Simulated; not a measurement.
# MgZr2N2: a trial structure relaxed, part 2 of 4

Aim: relax a trial structure of MgZr2N2 and see where it ends.

DFT PBE, scalar-relativistic, plane waves, PAW. Earlier steps stand in the parts before.

## (3) Rough relaxation on the coarse mesh

Contents of input.yaml:

```yaml
crystal:
  lattice:
    - [3.32975492, 0.0, 0.0]
    - [0.0, 3.32975492, 0.0]
    - [0.0, 0.0, 6.39210371]
  atoms:
    - { symbol: Mg, position: [0.5, 0.5, 0.0] }
    - { symbol: Zr, position: [0.0, 0.0, 0.5] }
    - { symbol: Zr, position: [0.0, 0.0, 0.0] }
    - { symbol: "N", position: [0.5, 0.5, 0.67669331] }
    - { symbol: "N", position: [0.5, 0.5, 0.32330669] }
basis:
  ecutwfc: 420
kpoints:
  mp_grid: { grid: [6, 6, 4] }
hamiltonian:
  xc: pbe
scf:
  occupations: { method: gaussian, width: 0.1 }
  lower_state_search: "off"
output:
  forces: true
  stress: true
  eigenvalues: true
relax:
  adjacent_minimum: "off"
  f_tol: 0.04
  max_steps: 70
  cell: { stress_tol: 0.4 }
```

The run is started by

```sh
> dft run input.yaml --threads 1 --pin off --max-ram 2560MiB --backend cpu --events-out ev --progress --plain --runs-dir out
```

The program printed:

```text
Warning: RAYON_NUM_THREADS=1 ignored (pool sized by the plan → 1); use --threads N
Engine: dft, x86_64-unknown-linux-gnu
Pseudopotentials: kind: paw
Pseudopotential: Mg, paw, valence charge 10, recommended cutoff 420 eV (normal), Mg.paw
Pseudopotential: Zr, paw, valence charge 12, recommended cutoff 420 eV (normal), Zr.paw
Pseudopotential: N, paw, valence charge 5, recommended cutoff 420 eV (normal), N.paw
Functional definition: PBE
  parameter kappa = 0.804
  parameter beta = 0.06672455060314922
  exchange = pbe_x(kappa = kappa, mu = beta*pi^2/3)
  correlation = pbe_c(beta = beta)
Crystal: 5 atoms, lattice volume = 70.871 Å³
Basis set: ecut = 420 eV, 1389 PW (Γ), exchange–correlation on 48×48×90 points (8 copies of the dense FFT grid, shifted against one another)
Bands: 27, of which v1, the nominal top of the filled ones, is band 22 counted from 1 (21 counted from 0)
Symmetry: 16 space group operations
Space group: P4/mmm (ITA 123), of the structure as read, at distance tolerance 4.1e-5 Å
k-points: 30 of 144
Non-local potential: Mg, projectors of the file, l = 0: 3, l = 1: 2, l = 2: 1
Non-local potential: Zr, projectors of the file, l = 0: 3, l = 1: 2, l = 2: 2, l = 3: 2
Non-local potential: N, projectors of the file, l = 0: 2, l = 1: 2, l = 2: 1
PAW form: soft (Blöchl's): semilocal exchange-correlation on the pseudo side does not see the compensation charge
PAW one-centre angular grid: Mg, 110 points (default); XC on 64 Gauss nodes
PAW one-centre angular grid: Zr, 590 points (default); XC on 64 Gauss nodes
PAW one-centre angular grid: N, 110 points (default); XC on 64 Gauss nodes
Initial density: superposition of atomic densities (neutral atoms: chi_scale 0, normalization atom), corrected by the library's trained network
Initial wavefunctions: pseudopotential atomic-orbital guess
Functional: x = pbe(κ = 0.804, μ = 0.2195149727645171), c = pbe(β = 0.06672455060314922)
SCF iter   1: F=—  HF=-11053.956567 eV  |F-HF|=—  |Δ(HF+E_count)|=         —  Δρ=1.83e-2  dr2=1.26e0  ethr=1.77e-3  ⟨swp⟩=5.0  Hψ=3357  notcnv=0
preconditioner: auto → Kerker (q_TF=auto, 2.520 Å⁻¹)  [metal: Δε(μ)=0.048 eV  Ē_g=6.365 eV  σ=0.100 eV  W_gap=0.25  n_scr=16 (ndim 8)  ℏωp=19.7 eV  f_vac=0.000  D(μ)=3.57/eV (n_scr^D=38)]
SCF iter   2: F=—  HF=-11053.879905 eV  |F-HF|=—  |Δ(HF+E_count)|=   7.67e-2  Δρ=9.96e-3  dr2=4.08e-1  ethr=1.77e-3  ⟨swp⟩=1.0  Hψ=1052  notcnv=0
SCF iter   3: F=—  HF=-11053.841120 eV  |F-HF|=—  |Δ(HF+E_count)|=   3.88e-2  Δρ=2.24e-3  dr2=7.38e-3  ethr=9.27e-4  ⟨swp⟩=2.0  Hψ=936  notcnv=0  defer=5
SCF iter   4: F=—  HF=-11053.840197 eV  |F-HF|=—  |Δ(HF+E_count)|=   9.22e-4  Δρ=6.08e-4  dr2=2.87e-4  ethr=1.68e-5  ⟨swp⟩=2.1  Hψ=1175  notcnv=0  defer=5
SCF iter   5: F=—  HF=-11053.840184 eV  |F-HF|=—  |Δ(HF+E_count)|=   1.30e-5  Δρ=1.52e-4  dr2=1.71e-5  ethr=6.52e-7  ⟨swp⟩=2.1  Hψ=1455  notcnv=0  defer=5
SCF iter   6: F=—  HF=-11053.840156 eV  |F-HF|=—  |Δ(HF+E_count)|=   2.84e-5  Δρ=3.45e-5  dr2=5.20e-7  ethr=3.88e-8  ⟨swp⟩=2.0  Hψ=1466  notcnv=0  defer=4
SCF iter   7: F=-11053.840156 eV  HF=-11053.840156 eV  |F-HF|=1.01e-8  |Δ(HF+E_count)|=   2.80e-8  Δρ=9.91e-6  dr2=5.31e-8  ethr=2.27e-10  ⟨swp⟩=5.7  Hψ=3470  notcnv=0
SCF 1 converged in 7 iterations: F = -11053.840156 eV  dr2 = 5.31e-8
relax step   1: F+E_penalty+E_count = -11053.84015579 eV  Δ(F+E_penalty+E_count) = +0.000e0 eV  max|allowed force component| = 6.544e-1 eV/Å  Δτ_max = 0.0000 Å  P = +5.623 GPa  Ω = 70.871 Å³  (7 SCF iters, dr2 threshold 1.00e-7 eV, accepted)
Crystal: 5 atoms, lattice volume = 74.022 Å³
Basis set: ecut = 420 eV, 1457 PW (Γ), exchange–correlation on 48×48×90 points (8 copies of the dense FFT grid, shifted against one another)
Initial density: handed on by an earlier stage of this run
Initial wavefunctions: those handed on with the density
iter 1 solved again at ethr=4.97e-4 eV; its pass at ethr=3.10e-3 eV (dr2=2.19e-1 eV) is discarded
SCF iter   1: F=—  HF=-11054.151016 eV  |F-HF|=—  |Δ(HF+E_count)|=         —  Δρ=1.27e-2  dr2=2.20e-1  ethr=4.97e-4  ⟨swp⟩=1.2  Hψ=4439  notcnv=0
preconditioner: auto → Kerker (q_TF=auto, 2.502 Å⁻¹)  [metal: Δε(μ)=0.002 eV  Ē_g=6.133 eV  σ=0.100 eV  W_gap=0.01  n_scr=16 (ndim 8)  ℏωp=19.3 eV  f_vac=0.000  D(μ)=3.45/eV (n_scr^D=36)]
SCF iter   2: F=—  HF=-11054.125279 eV  |F-HF|=—  |Δ(HF+E_count)|=   2.57e-2  Δρ=6.41e-3  dr2=5.38e-2  ethr=4.97e-4  ⟨swp⟩=1.0  Hψ=810  notcnv=0
SCF iter   3: F=—  HF=-11054.115520 eV  |F-HF|=—  |Δ(HF+E_count)|=   9.76e-3  Δρ=1.16e-3  dr2=1.54e-3  ethr=1.22e-4  ⟨swp⟩=2.0  Hψ=1046  notcnv=0
SCF iter   4: F=—  HF=-11054.115210 eV  |F-HF|=—  |Δ(HF+E_count)|=   3.11e-4  Δρ=3.48e-4  dr2=1.30e-4  ethr=3.49e-6  ⟨swp⟩=2.1  Hψ=1168  notcnv=0
SCF iter   5: F=—  HF=-11054.115114 eV  |F-HF|=—  |Δ(HF+E_count)|=   9.54e-5  Δρ=7.66e-5  dr2=5.72e-6  ethr=2.96e-7  ⟨swp⟩=2.0  Hψ=1073  notcnv=0
SCF iter   6: F=-11054.115115 eV  HF=-11054.115115 eV  |F-HF|=3.26e-8  |Δ(HF+E_count)|=   7.74e-7  Δρ=1.53e-5  dr2=1.83e-7  ethr=1.14e-9  ⟨swp⟩=6.6  Hψ=3624  notcnv=0
SCF 2 converged in 6 iterations: F = -11054.115115 eV  dr2 = 1.83e-7
relax step   2: F+E_penalty+E_count = -11054.11511493 eV  Δ(F+E_penalty+E_count) = -2.750e-1 eV  max|allowed force component| = 2.370e-3 eV/Å  Δτ_max = 0.0070 Å  P = +1.567 GPa  Ω = 74.022 Å³  energy of the carried Pulay correction = -5.240e-3 eV  (6 SCF iters, dr2 threshold 5.00e-7 eV, accepted)
Crystal: 5 atoms, lattice volume = 75.069 Å³
iter 1 solved again at ethr=3.99e-5 eV; its pass at ethr=3.10e-3 eV (dr2=1.75e-2 eV) is discarded
SCF iter   1: F=—  HF=-11054.123518 eV  |F-HF|=—  |Δ(HF+E_count)|=         —  Δρ=2.44e-3  dr2=1.75e-2  ethr=3.99e-5  ⟨swp⟩=1.1  Hψ=4078  notcnv=0
preconditioner: auto → Kerker (q_TF=auto, 2.496 Å⁻¹)  [metal: Δε(μ)=0.044 eV  Ē_g=6.084 eV  σ=0.100 eV  W_gap=0.25  n_scr=16 (ndim 8)  ℏωp=19.2 eV  f_vac=0.000  D(μ)=3.61/eV (n_scr^D=36)]
SCF iter   2: F=—  HF=-11054.122290 eV  |F-HF|=—  |Δ(HF+E_count)|=   1.23e-3  Δρ=1.18e-3  dr2=4.26e-3  ethr=3.98e-5  ⟨swp⟩=1.0  Hψ=810  notcnv=0
SCF iter   3: F=—  HF=-11054.121892 eV  |F-HF|=—  |Δ(HF+E_count)|=   3.98e-4  Δρ=2.32e-4  dr2=3.15e-5  ethr=9.67e-6  ⟨swp⟩=1.6  Hψ=857  notcnv=0
SCF iter   4: F=—  HF=-11054.121802 eV  |F-HF|=—  |Δ(HF+E_count)|=   8.98e-5  Δρ=4.86e-5  dr2=1.75e-6  ethr=7.17e-8  ⟨swp⟩=2.0  Hψ=1242  notcnv=0
iter 5 did not close the SCF: its close was put off for the readings that it lacked (scf_convergence_deferred on its scf_iter line)
SCF iter   5: F=-11054.121803 eV  HF=-11054.121803 eV  |F-HF|=4.82e-8  |Δ(HF+E_count)|=   1.50e-7  Δρ=1.48e-5  dr2=2.14e-7  ethr=3.97e-9  ⟨swp⟩=2.2  Hψ=1167  notcnv=0
SCF iter   6: F=-11054.121803 eV  HF=-11054.121803 eV  |F-HF|=3.74e-9  |Δ(HF+E_count)|=   7.82e-9  Δρ=3.14e-6  dr2=1.06e-8  ethr=4.86e-10  ⟨swp⟩=2.8  Hψ=3074  notcnv=0
SCF 3 converged in 6 iterations: F = -11054.121803 eV  dr2 = 1.06e-8
relax step   3: F+E_penalty+E_count = -11054.12180264 eV  Δ(F+E_penalty+E_count) = -6.688e-3 eV  max|allowed force component| = 9.897e-2 eV/Å  Δτ_max = 0.0015 Å  P = +0.205 GPa  Ω = 75.069 Å³  energy of the carried Pulay correction = -6.930e-3 eV  (6 SCF iters, dr2 threshold 5.00e-7 eV, accepted)
[... from here on, the SCF cycles and remarks between the steps are left out ...]
relax step   4: F+E_penalty+E_count = -11054.12334448 eV  Δ(F+E_penalty+E_count) = -1.542e-3 eV  max|allowed force component| = 1.341e-1 eV/Å  Δτ_max = 0.0080 Å  P = +0.117 GPa  Ω = 75.219 Å³  energy of the carried Pulay correction = -7.171e-3 eV  (6 SCF iters, dr2 threshold 5.00e-7 eV, accepted)
relax step   5: F+E_penalty+E_count = -11054.14736267 eV  Δ(F+E_penalty+E_count) = -2.402e-2 eV  max|allowed force component| = 6.100e-1 eV/Å  Δτ_max = 0.0721 Å  P = -0.335 GPa  Ω = 76.149 Å³  energy of the carried Pulay correction = -8.649e-3 eV  (7 SCF iters, dr2 threshold 5.00e-7 eV, accepted)
relax step   6: F+E_penalty+E_count = -11054.15843962 eV  Δ(F+E_penalty+E_count) = -1.108e-2 eV  max|allowed force component| = 7.228e-1 eV/Å  Δτ_max = 0.0101 Å  P = -0.579 GPa  Ω = 76.363 Å³  energy of the carried Pulay correction = -8.987e-3 eV  (6 SCF iters, dr2 threshold 5.00e-7 eV, accepted)
relax step   7: F+E_penalty+E_count = -11054.16944682 eV  Δ(F+E_penalty+E_count) = -1.101e-2 eV  max|allowed force component| = 8.448e-1 eV/Å  Δτ_max = 0.0088 Å  P = -0.903 GPa  Ω = 76.636 Å³  energy of the carried Pulay correction = -9.416e-3 eV  (6 SCF iters, dr2 threshold 5.00e-7 eV, accepted)
relax step   8: F+E_penalty+E_count = -11054.18440142 eV  Δ(F+E_penalty+E_count) = -1.495e-2 eV  max|allowed force component| = 9.763e-1 eV/Å  Δτ_max = 0.0100 Å  P = -1.244 GPa  Ω = 76.928 Å³  energy of the carried Pulay correction = -9.873e-3 eV  (6 SCF iters, dr2 threshold 5.00e-7 eV, accepted)
relax step   9: F+E_penalty+E_count = -11054.20716585 eV  Δ(F+E_penalty+E_count) = -2.276e-2 eV  max|allowed force component| = 1.108e0 eV/Å  Δτ_max = 0.0124 Å  P = -1.527 GPa  Ω = 77.178 Å³  energy of the carried Pulay correction = -1.026e-2 eV  (6 SCF iters, dr2 threshold 5.00e-7 eV, accepted)
relax step  10: F+E_penalty+E_count = -11054.98311957 eV  Δ(F+E_penalty+E_count) = -7.760e-1 eV  max|allowed force component| = 1.645e0 eV/Å  Δτ_max = 0.1998 Å  P = -0.409 GPa  Ω = 77.319 Å³  energy of the carried Pulay correction = -1.048e-2 eV  (7 SCF iters, dr2 threshold 5.00e-7 eV, accepted)
relax step  11: F+E_penalty+E_count = -11053.23116724 eV  Δ(F+E_penalty+E_count) = +1.752e0 eV  max|allowed force component| = 1.957e1 eV/Å  Δτ_max = 0.1948 Å  P = +21.085 GPa  Ω = 78.070 Å³  energy of the carried Pulay correction = -1.164e-2 eV  (8 SCF iters, dr2 threshold 5.00e-7 eV, rejected (line search))
relax step  12: F+E_penalty+E_count = -11055.03165648 eV  Δ(F+E_penalty+E_count) = -4.854e-2 eV  max|allowed force component| = 1.360e0 eV/Å  Δτ_max = 0.0189 Å  P = -1.032 GPa  Ω = 78.308 Å³  energy of the carried Pulay correction = -1.201e-2 eV  (10 SCF iters, accepted)
relax step  13: F+E_penalty+E_count = -11055.09244381 eV  Δ(F+E_penalty+E_count) = -6.079e-2 eV  max|allowed force component| = 1.715e-1 eV/Å  Δτ_max = 0.0499 Å  P = +1.114 GPa  Ω = 78.602 Å³  energy of the carried Pulay correction = -1.246e-2 eV  (6 SCF iters, dr2 threshold 5.00e-7 eV, accepted)
relax step  14: F+E_penalty+E_count = -11055.09461204 eV  Δ(F+E_penalty+E_count) = -2.168e-3 eV  max|allowed force component| = 4.431e-2 eV/Å  Δτ_max = 0.0007 Å  P = +0.084 GPa  Ω = 79.349 Å³  energy of the carried Pulay correction = -1.360e-2 eV  (6 SCF iters, dr2 threshold 5.00e-7 eV, accepted)
relax step  15: F+E_penalty+E_count = -11055.09492993 eV  Δ(F+E_penalty+E_count) = -3.179e-4 eV  max|allowed force component| = 1.247e-2 eV/Å  Δτ_max = 0.0022 Å  P = +0.038 GPa  Ω = 79.471 Å³  energy of the carried Pulay correction = -1.378e-2 eV  (6 SCF iters, dr2 threshold 4.43e-7 eV, accepted)
relax step  16: F+E_penalty+E_count = -11055.15653015 eV  Δ(F+E_penalty+E_count) = -6.160e-2 eV  max|allowed force component| = 1.872e-2 eV/Å  Δτ_max = 0.0000 Å  P = +0.876 GPa  Ω = 79.471 Å³  stress off target by 1.19e0 GPa  SCF on the basis re-selected at this cell (its energy is not comparable with the rows above)  (6 SCF iters)
relax step  17: F+E_penalty+E_count = -11055.15919068 eV  Δ(F+E_penalty+E_count) = -2.661e-3 eV  max|allowed force component| = 4.411e-3 eV/Å  Δτ_max = 0.0035 Å  P = +0.171 GPa  Ω = 80.374 Å³  energy of the carried Pulay correction = -1.475e-3 eV  (6 SCF iters, dr2 threshold 5.00e-7 eV, accepted)
iter 1 solved again at ethr=3.33e-8 eV; its pass at ethr=3.10e-3 eV (dr2=1.47e-5 eV) is discarded
SCF iter   1: F=—  HF=-11055.160361 eV  |F-HF|=—  |Δ(HF+E_count)|=         —  Δρ=5.43e-5  dr2=7.13e-7  ethr=3.33e-8  ⟨swp⟩=3.4  Hψ=5769  notcnv=0
preconditioner: auto → Kerker (q_TF=auto, 2.468 Å⁻¹)  [metal: Δε(μ)=0.023 eV  Ē_g=5.474 eV  σ=0.100 eV  W_gap=0.13  n_scr=20 (ndim 8)  ℏωp=17.6 eV  f_vac=0.000  D(μ)=6.08/eV (n_scr^D=66)]
SCF iter   2: F=—  HF=-11055.160632 eV  |F-HF|=—  |Δ(HF+E_count)|=   2.71e-4  Δρ=2.74e-5  dr2=9.87e-8  ethr=1.62e-9  ⟨swp⟩=2.0  Hψ=1460  notcnv=0
SCF iter   3: F=—  HF=-11055.160633 eV  |F-HF|=—  |Δ(HF+E_count)|=   7.31e-7  Δρ=5.18e-6  dr2=4.93e-9  ethr=2.24e-10  ⟨swp⟩=2.0  Hψ=1077  notcnv=0
iter 4 did not close the SCF: its close was put off for the readings that it lacked (scf_convergence_deferred on its scf_iter line)
SCF iter   4: F=-11055.160633 eV  HF=-11055.160633 eV  |F-HF|=8.20e-10  |Δ(HF+E_count)|=   1.78e-8  Δρ=1.28e-6  dr2=4.50e-10  ethr=1.12e-11  ⟨swp⟩=2.0  Hψ=1455  notcnv=0
iter 5 did not close the SCF: its close was put off for the readings that it lacked (scf_convergence_deferred on its scf_iter line)
SCF iter   5: F=-11055.160633 eV  HF=-11055.160633 eV  |F-HF|=1.64e-11  |Δ(HF+E_count)|=  9.22e-10  Δρ=2.61e-7  dr2=7.30e-11  ethr=1.02e-12  ⟨swp⟩=2.0  Hψ=1409  notcnv=0
SCF iter   6: F=-11055.160633 eV  HF=-11055.160633 eV  |F-HF|=1.82e-12  |Δ(HF+E_count)|=  1.82e-12  Δρ=7.77e-8  dr2=4.90e-12  ethr=1.00e-12  ⟨swp⟩=2.0  Hψ=2087  notcnv=0
SCF 18 converged in 6 iterations: F = -11055.160633 eV  dr2 = 4.90e-12
relax step  18: F+E_penalty+E_count = -11055.16063299 eV  Δ(F+E_penalty+E_count) = -1.442e-3 eV  max|allowed force component| = 4.491e-3 eV/Å  Δτ_max = 0.0000 Å  P = +0.176 GPa  Ω = 80.374 Å³  stress off target by 2.41e-1 GPa  SCF on the basis re-selected at this cell (its energy is not comparable with the rows above)  (6 SCF iters)
basis re-selected at this cell: Δ(F+E_penalty+E_count) = -1.442e-3 eV, ΔP = +0.005 GPa vs the last step (what re-selecting the basis moved, of the pressure what is left beyond the Pulay correction that the steps carried, after the strain that the cell walked since its last selection, with what the two solves' SCF thresholds leave and, on support functions, any second-order correction that the steps lacked; it is no measure of the basis error at this ecutwfc). This SCF's stress stands 2.41e-1 GPa from its target on what of the cell is left free (relax.cell.stress_tol is 4.00e-1 GPa) and its largest allowed force component is 4.49e-3 eV/Å (relax.f_tol is 4.00e-2 eV/Å): within both
SCF converged after 6 iterations
Free energy (F): -11055.160633 eV
Harris-Foulkes:  -11055.160633 eV  (|F-HF|=1.82e-12)
Internal energy: -11055.130247 eV  (E = F + TS)
E sigma→0 (E₀):  -11055.145440 eV
Entropy (-TS):   -0.030386 eV (-6.077 meV/atom)
Fermi energy:    11.762887 eV
--- Per-component energies (eV) ---
  E_band       = -532.436988
  E_kinetic    = 997.696668
  E_local      = -3237.771556  (includes V_loc(G=0)·N_el)
  E_nonlocal   = 352.562791
  E_hartree    = 1074.414976
  E_xc         = -469.962183
  E_vxc        = -568.743483  (∫ρ·V_xc dr)
  E_paw        = -6453.849294  (= ΣΔE_a)
  E_vpaw       = -225.011650  (= ΣTr[D̂ρ^β])
  E_aug_tail   = 0.000225  (compensation charges beyond the density's cutoff)
  E_ewald      = -3318.221874
  E_smearing   = -0.030386  (= −TS)
  E_closure    = -0.000000  (closes the sum)
  Σ components = -11055.160633   (vs F -11055.160633, Δ=0.00e0)
--- Forces (eV/Å), atoms counted from 1 ---
  atom   1  Mg     0.00000000    -0.00000000    -0.00000000
  atom   2  Zr     0.00000000     0.00000000     0.00000000
  atom   3  Zr    -0.00000000     0.00000000     0.00000000
  atom   4  N     -0.00000000     0.00000000     0.00449128
  atom   5  N      0.00000000     0.00000000    -0.00449128
  max |Σ_I F_I| component: 6.78e-29 eV/Å
--- Stress (GPa, compression-positive) ---
        0.240961       0.000000       0.000000
        0.000000       0.240961       0.000000
        0.000000       0.000000       0.046853
  P = ⅓ Tr σ = 0.1763 GPa (1.763 kbar)
--- Band table (eV; the first three rows and the last of 30) ---
  k-point 0: bands = ["-63.6501", "-38.2089", "-36.9436", "-30.4361", "-30.4361", "-30.3784", "-16.2673", "-16.2673", "-16.2645", "-14.9909", "-14.9909", "-14.9124", "-9.0142", "0.5341", "4.1075", "5.8311", "5.8311", "8.9230", "9.7872", "9.9521", "10.1575", "10.1575", "11.1033", "12.5040", "12.8308", "13.4969", "13.8249"]
  k-point 1: bands = ["-63.6501", "-38.2077", "-36.9453", "-30.4361", "-30.4361", "-30.3784", "-16.2662", "-16.2662", "-16.1639", "-15.0319", "-14.9925", "-14.9925", "-9.0103", "0.4253", "4.5002", "5.8236", "5.8236", "8.4017", "9.9428", "10.3473", "10.3473", "10.5464", "10.8625", "12.5009", "12.9119", "13.3987", "13.6213"]
  k-point 2: bands = ["-63.6501", "-38.2064", "-36.9470", "-30.4361", "-30.4361", "-30.3784", "-16.2650", "-16.2650", "-16.0368", "-15.1779", "-14.9940", "-14.9940", "-9.0063", "0.3276", "4.9702", "5.8163", "5.8163", "7.8241", "10.3257", "10.3988", "10.5758", "10.5758", "11.9652", "12.2402", "12.5298", "13.0572", "13.2365"]
  k-point 29: bands = ["-63.6498", "-38.1906", "-36.9306", "-30.4407", "-30.4407", "-30.3777", "-16.3829", "-16.3829", "-16.0076", "-15.1495", "-15.1219", "-15.1219", "-8.9105", "0.6882", "5.0492", "5.0492", "5.5536", "8.7584", "8.7584", "9.8171", "11.8590", "11.8590", "12.3035", "12.6611", "13.3561", "14.2841", "14.2841"]
--- Relaxed structure (16 steps of the walk, 15 accepted, 2 SCFs on fresh bases) ---
  F+E_penalty+E_count = -11055.16063299 eV   max|allowed force component| = 4.491e-3 eV/Å   (the final SCF, on the basis selected at the relaxed cell)
  cell:  # Å, volume = 80.3740 Å³
    - [3.695563050779705, 8.813560313436691e-34, 0.0]
    - [8.813560313436691e-34, 3.695563050779705, 0.0]
    - [0.0, 0.0, 5.885105364700164]
  atoms:
    - { symbol: Mg, position: [0.49999999999999994, 0.49999999999999994, 5.427707542551143e-19] }
    - { symbol: Zr, position: [-3.2314705881377275e-35, -4.322748542390845e-35, 0.5] }
    - { symbol: Zr, position: [-8.124428806935676e-35, 2.230850041574891e-35, 5.427707542551143e-19] }
    - { symbol: N, position: [0.49999999999999994, 0.49999999999999994, 0.6135689295476143] }
    - { symbol: N, position: [0.49999999999999994, 0.49999999999999994, 0.3864310704523856] }
```

Wall time 52 s (1 thread of Intel Xeon Platinum 8488C (Sapphire Rapids), shared host); peak memory 0.42 GiB.

The steps of the relaxation:

```csv
step,E - E(step 1) (eV/cell),largest force component (eV/Å),pressure (GPa),volume (Å³)
1,0.0000,0.6544,5.62,70.87
2,-0.2750,0.0024,1.57,74.02
3,-0.2816,0.0990,0.20,75.07
4,-0.2832,0.1341,0.12,75.22
5,-0.3072,0.6100,-0.33,76.15
6,-0.3183,0.7228,-0.58,76.36
7,-0.3293,0.8448,-0.90,76.64
8,-0.3442,0.9763,-1.24,76.93
9,-0.3670,1.1079,-1.53,77.18
10,-1.1430,1.6454,-0.41,77.32
11,0.6090,19.5727,21.09,78.07
12,-1.1915,1.3598,-1.03,78.31
13,-1.2523,0.1715,1.11,78.60
14,-1.2545,0.0443,0.08,79.35
15,-1.2548,0.0125,0.04,79.47
16,-1.3164,0.0187,0.88,79.47
17,-1.3190,0.0044,0.17,80.37
18,-1.3205,0.0045,0.18,80.37
```

Step 1 is the start. Steps 16, 18 each repeat the geometry before them on a plane-wave basis chosen anew, so the energy can jump there without any move. Step 11 was tried and not accepted.

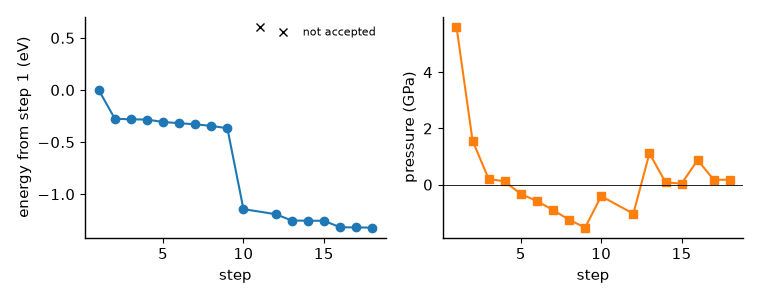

Energy and pressure along the relaxation.

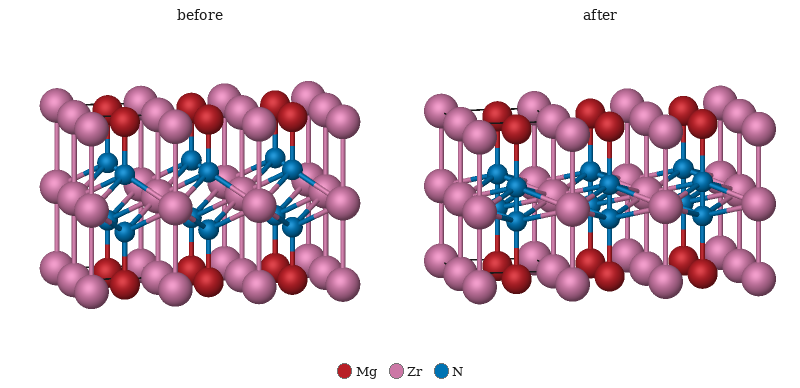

Before and after, at one scale.

|  | before | after | change |
| --- | --- | --- | --- |
| a (Å) | 3.330 | 3.696 | +11.0 % |
| b (Å) | 3.330 | 3.696 | +11.0 % |
| c (Å) | 6.392 | 5.885 | -7.9 % |
| volume (Å³/atom) | 14.17 | 16.07 | +13.4 % |
| shortest distance (Å) | 2.067 | 1.337 | -35.3 % |
| space group (0.01 Å) | P4/mmm | P4/mmm | same |

The run keeps the 16 symmetry operations of the start, so it could not have lowered the symmetry.

[end of part 2 of 4]
